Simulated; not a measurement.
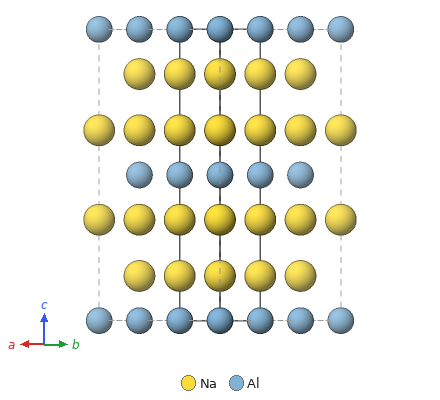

Na2Al (I4/mmm, No. 139): the end point of a relaxation (final pressure about 2 GPa) with the program, DFT PBE, scalar-relativistic, plane waves, PAW; the starting structure was generated, so it need not be a known form of this composition.

```cif
data_structure
_symmetry_space_group_name_H-M 'I4/mmm'
_symmetry_Int_Tables_number 139
_cell_length_a 3.0422
_cell_length_b 3.0422
_cell_length_c 15.5591
_cell_angle_alpha 90.000
_cell_angle_beta 90.000
_cell_angle_gamma 90.000
_cell_volume 144.00
loop_
_atom_site_label
_atom_site_type_symbol
_atom_site_symmetry_multiplicity
_atom_site_Wyckoff_symbol
_atom_site_fract_x
_atom_site_fract_y
_atom_site_fract_z
_atom_site_occupancy
Na1 Na 4 e 0.50000 0.50000 0.15349 1
Al1 Al 2 a 0.00000 0.00000 0.00000 1
```

Question: What will a projected-potential map along [110] show? Computed as the sum of neutral-atom potentials (tabulated electron scattering factors, B = 0.3 Å²) projected along the beam and smoothed by 0.25 Å; brighter is more positive. The display is stretched by a gamma of 0.6; percentages refer to the linear signal.

Answer: The columns repeat on a rectangular net of 2.15 × 7.78 Å (plane group p2mm). The brightest columns hold 1 Al per repeat; in falling brightness follow 1 Na (about 80 %). Brightness is counted from the darkest point of the image. The shortest distance between visible columns is 2.15 Å in projection. Along the beam the structure repeats every 4.30 Å (by the cell; the image doesn't show it).

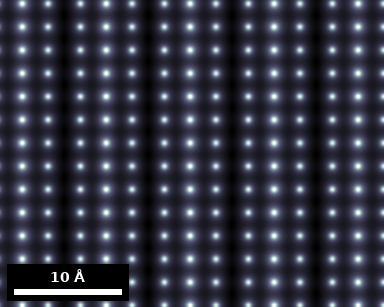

The simulated image.

Timing: the PBE cell relaxation behind this (3 atoms in its input) took 1.9 min (wall time) on one thread of Intel Xeon Platinum 8375C (Ice Lake), with a peak memory of 0.91 GiB. Command: `dft run input.yaml --threads 1 --pin off --max-ram 3072MiB --backend cpu --events-out ev --progress --plain --runs-dir out`. The host was shared, so the time is rough. The program was a development build.
